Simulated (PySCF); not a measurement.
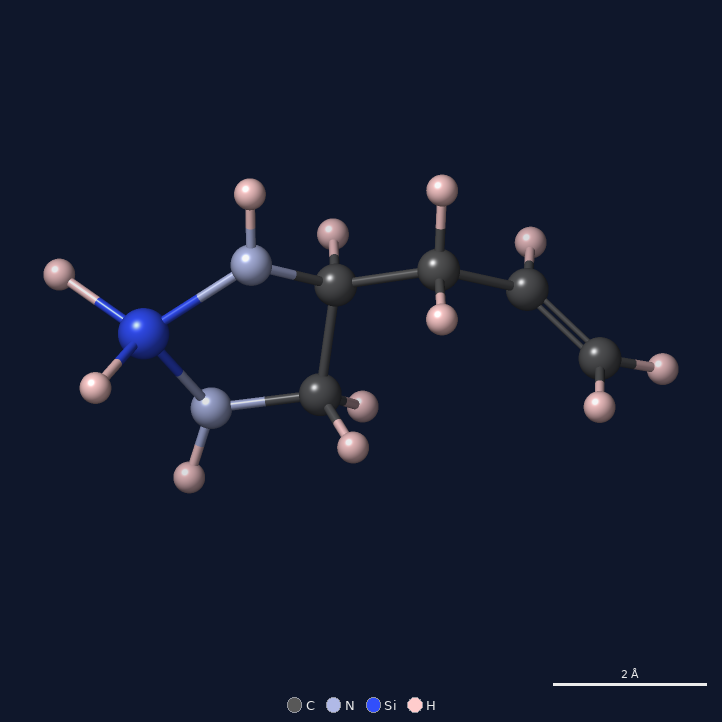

Ball-and-stick drawing of a structure. Multiple sticks mark multiple bonds (one Kekulé form).

The geometry was computed by an optimisation with PBE0-D3(BJ)/def2-SVP. No frequency run is at hand to confirm it as a minimum.

> Give the formula.

C5H12N2Si, 20 atoms: 5 carbon, 12 hydrogen, 2 nitrogen and 1 silicon.

> Does it have rings?

Independent rings (smallest set): 1 of 5 members.

> How many bonds of each kind are drawn?

8 C–H, 4 C–C, 2 C–N, 2 N–Si, 2 N–H, 2 Si–H.

More results for the same structure follow; atom numbers are the same in all pictures, views and colours differ.

**Symmetry**

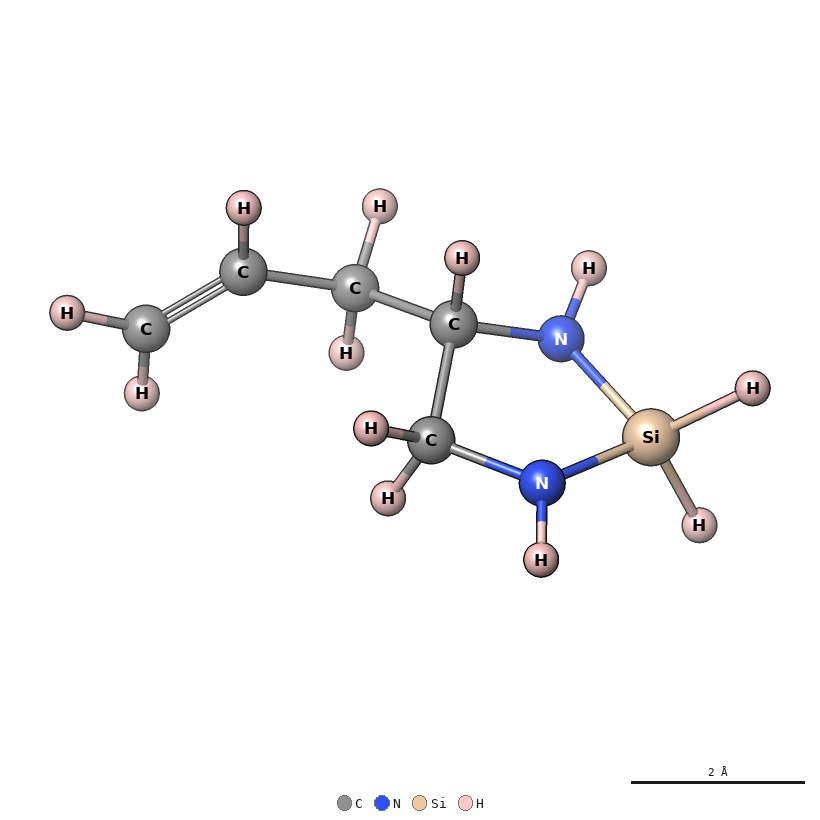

Atoms fade into the background with distance from the viewer. No frequency run is at hand to confirm it as a minimum. Masses are those of the most abundant isotopes; constants are for the rigid equilibrium geometry.

> Classify the rotor and give the rotational constants (MHz).

An asymmetric top (C1): A = 4544, B = 896, C = 794 MHz. Ray's parameter κ is −0.95, close to the prolate limit.

**Excitation**

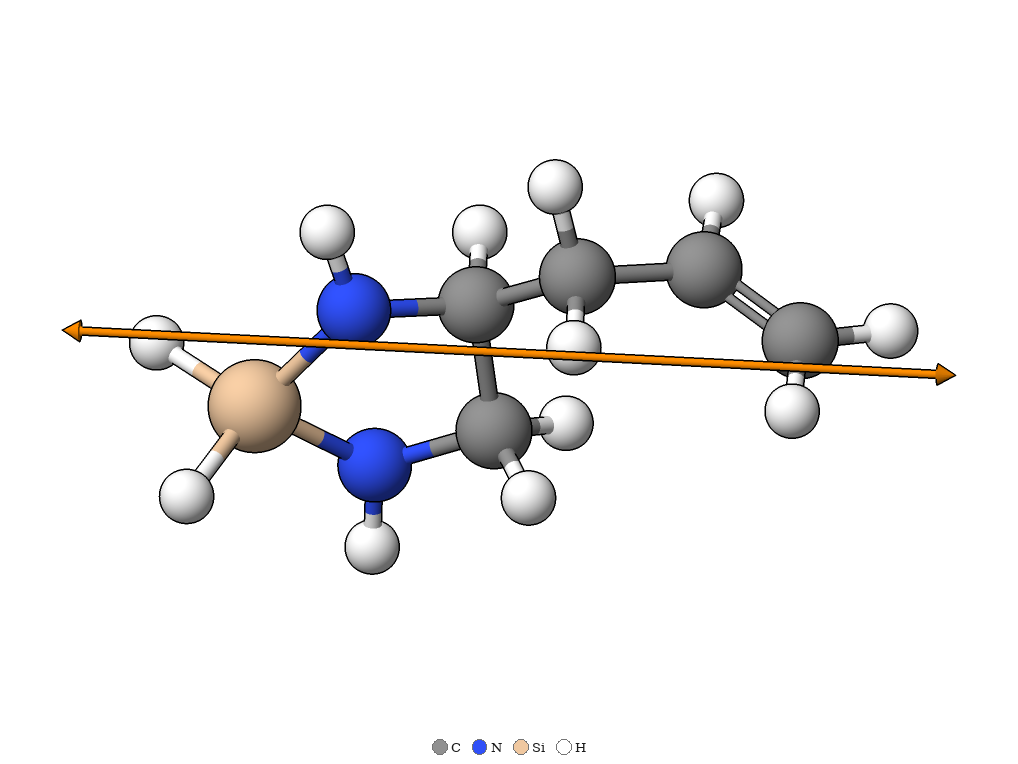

The double arrow shows the direction of the transition dipole to excited singlet state 3 (its length means nothing). No frequency run is at hand to confirm it as a minimum. Properties computed with TDDFT PBE0/def2-SVPD, vertical, gas phase, core orbitals frozen in the response (PySCF 2.14.0).

> Give its energy, strength and character.

5.82 eV (213 nm), oscillator strength 0.025, mainly HOMO → LUMO (weight 0.65); transition dipole 1.07 D.

**Charges**

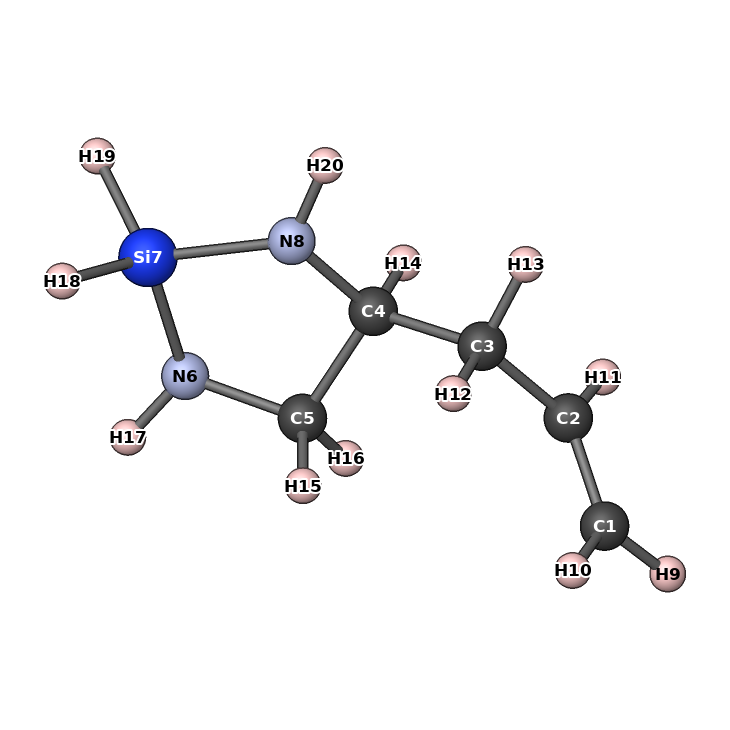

The questions are on Mulliken charges. No frequency run is at hand to confirm it as a minimum. Method: PBE0/pcSseg-1 in chloroform (IEF-PCM) (PySCF 2.14.0).

Give the Mulliken charges atom by atom.

| atom | value (e) |
| --- | --- |
| C1 | −0.18 |
| C2 | −0.26 |
| C3 | −0.13 |
| C4 | −0.10 |
| C5 | 0.07 |
| N6 | −0.69 |
| Si7 | 0.87 |
| N8 | −0.67 |
| H9 | 0.13 |
| H10 | 0.12 |
| H11 | 0.12 |
| H12 | 0.12 |
| H13 | 0.14 |
| H14 | 0.12 |
| H15 | 0.11 |
| H16 | 0.13 |
| H17 | 0.20 |
| H18 | −0.15 |
| H19 | −0.15 |
| H20 | 0.20 |

**Ring current**

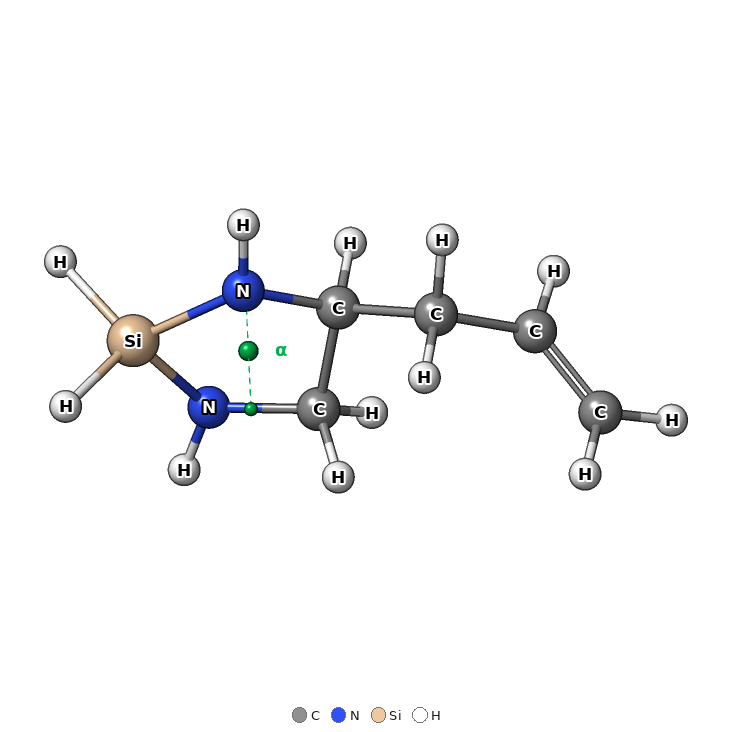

The small points mark where nucleus-independent chemical shifts (NICS) were computed: at the centre of each lettered ring and 1 Å above and below it. No frequency run is at hand to confirm it as a minimum. Properties computed with GIAO PBE0/pcSseg-1 NMR shielding, non-relativistic, IEF-PCM chloroform (PySCF 2.14.0).

Give NICS(0), NICS(1) and the out-of-plane component NICS(1)zz for each ring (means of the two sides).

| ring | members | NICS(0) | NICS(1) | NICS(1)zz |
| --- | --- | --- | --- | --- |
| α | C2N2Si | −7.7 | −2.9 | −2.7 |

Values in ppm.

> What do the values say about the ring currents?

Ring α: weak, as in a non-aromatic ring. NICS is one index among several.

**Quadrupole coupling**

No frequency run is at hand to confirm it as a minimum. Electric field gradients from the ground-state density, PBE0/pcSseg-1 in chloroform (IEF-PCM) (PySCF 2.14.0), non-relativistic apart from any core potentials.

Give the largest field-gradient component, the quadrupole coupling constant and the asymmetry for 14N at N6 (Q = 20.44 mb), 14N at N8 (Q = 20.44 mb).

| atom | V_zz (a.u.) | e²qQ/h (MHz) | η |
| --- | --- | --- | --- |
| N6 | −1.080 | −5.19 | 0.36 |
| N8 | −1.055 | −5.06 | 0.37 |

Mulliken values depend strongly on the basis set and can even reverse the polarity of a bond.

Wall time of the runs with 20 atoms in the input: PBE0/pcSseg-1 NMR shielding, 29 s; TDDFT PBE0/def2-SVPD, 65 s; PBE0-D3(BJ)/def2-SVP geometry optimisation, 2 min. They ran on one thread of Arm Neoverse V2. Each time covers all that its run computed. The hosts were shared with other jobs, which can slow a run.
